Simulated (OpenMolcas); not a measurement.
# CH3NO (Nitrosomethane): SSB-D (no dispersion term)/6-31G(d) (spherical functions)

Aim: the vertical ionisation energy of CH3NO (Nitrosomethane) at SSB-D (no dispersion term)/6-31G* (spherical functions), from 2 runs. 

Program for the calculation: OpenMolcas 26.06.

## (1) The structure to begin with

CH3NO has 6 atoms, charge 0, and is taken as a singlet. SMILES: `CN=O`. The coordinates come from a PBE0-D4/def2-TZVP relaxation.

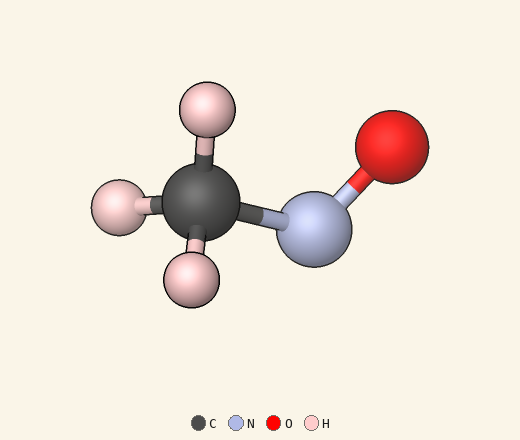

The structure, seen from a chosen angle (carbon dark grey, nitrogen light blue, oxygen red, hydrogen pink).

## (2) The energy at SSB-D (no dispersion term)/6-31G(d) (spherical functions)

The input, input.xyz:

```xyz
6

C     -0.173320     0.295060    -0.257500
N     -0.093510    -0.930080     0.547430
O      0.960290    -1.089300     1.083500
H     -0.434830    -0.011430    -1.274170
H     -1.017200     0.873040     0.129410
H      0.758570     0.862730    -0.228690
```

The input, job.inp:

```
* CH3NO Kohn-Sham DFT

&GATEWAY
  BasLib=$CurrDir
  Coord=input.xyz
  Basis=6-31Gs
  Group=NoSym

&SEWARD

&SCF
  KSDFT=SSBD
  PrOrbitals=0
```

The basis set 6-31G* is read from a file made from the Basis Set Exchange's data (not shown).

Launch:

```console
$ export MOLCAS_MEM=1860
$ pymolcas job.inp > job.log
```

The program printed:

```text
--- Start Module: gateway ---
[...]
--- Stop Module: gateway /rc=_RC_ALL_IS_WELL_ ---
--- Start Module: seward ---
[...]
      Basis functions           48
--- Stop Module: seward /rc=_RC_ALL_IS_WELL_ ---
--- Start Module: scf ---
[...]
 ###    WARNING:  Find_Functional: Dispersion corrections are                ###
 ###    not implemented!                                                     ###
 ###############################################################################
[...]
       Convergence after  14 Iterations
[...]
::    Total KS-DFT energy                            -171.0575065230
[...]
      Total spin, S                                     0.0000000000
[...]
      Total electronic charge=   24.000000
      Total            charge=   -0.000000
[...]
      Dipole Moment (debye):
      Origin of the operator (angstrom)=    0.2504   -0.5590    0.4558
                   X= -6.7240E-01               Y=  1.6192E+00               Z= -1.2987E+00           Total=  2.1818E+00
      Quadrupole Moment (debye*angstrom):
[...]
--- Stop Module: scf /rc=_RC_ALL_IS_WELL_ ---
[...]
```

Wall time 3.9 s (1 thread of Arm Neoverse V2, shared host); peak memory 0.38 GiB.

## (3) The doublet cation at the same level

input.xyz is that of step 2.

The input, job.input:

```
* CH3NO Kohn-Sham DFT

&GATEWAY
  BasLib
  $CurrDir
  Coord
  input.xyz
  Basis
  6-31Gs
  Group
  NoSym

&SEWARD

&SCF
  UHF
  Charge
  1
  Spin
  2
  KSDFT
  SSBD
  PrOrbitals
  0
```

The basis set 6-31G* is read from a file made from the Basis Set Exchange's data (not shown).

Launch:

```console
$ export MOLCAS_MEM=1860
$ pymolcas job.input > job.log
```

The program printed:

```text
--- Start Module: gateway ---
[...]
--- Stop Module: gateway /rc=_RC_ALL_IS_WELL_ ---
--- Start Module: seward ---
[...]
      Basis functions           48
--- Stop Module: seward /rc=_RC_ALL_IS_WELL_ ---
--- Start Module: scf ---
[...]
 ###    WARNING:  Find_Functional: Dispersion corrections are                ###
 ###    not implemented!                                                     ###
 ###############################################################################
[...]
       Convergence after  18 Iterations
[...]
::    Total KS-DFT energy                            -170.7190314104
[...]
      Total spin, S                                     0.5014154313
[...]
      Total electronic charge=   23.000000
      Total            charge=    1.000000
[...]
      Dipole Moment (debye):
      Origin of the operator (angstrom)=    0.2504   -0.5590    0.4558
                   X= -9.8964E-01               Y=  1.7064E+00               Z= -1.4851E+00           Total=  2.4692E+00
      Center of Charge (angstrom)
[...]
--- Stop Module: scf /rc=_RC_ALL_IS_WELL_ ---
[...]
```

It took 6 s on 1 thread of Arm Neoverse V2, shared host; peak memory 0.38 GiB.

## (4) What came out

Level: SSB-D (no dispersion term)/6-31G* (spherical functions).

| quantity | value |
| --- | --- |
| singlet CH3NO: total energy | -171.05751 Eh |
| singlet CH3NO: dipole moment | 2.18 D |
| singlet CH3NO: HOMO energy | -4.74 eV |
| singlet CH3NO: LUMO energy | -3.25 eV |
| singlet CH3NO: HOMO–LUMO gap | 1.49 eV |
| doublet cation: total energy | -170.71903 Eh |
| doublet cation: HOMO energy (highest over α and β) | -15.47 eV |
| doublet cation: LUMO energy (lowest over α and β) | -13.66 eV |
| doublet cation: ⟨S²⟩ | 0.753 |
| vertical ionisation energy (to the doublet cation) | 9.210 eV |

Removing an electron at fixed nuclei costs 9.21 eV (212 kcal/mol). −ε(HOMO) before ionisation, 4.74 eV, is 4.48 eV below this ionisation energy.
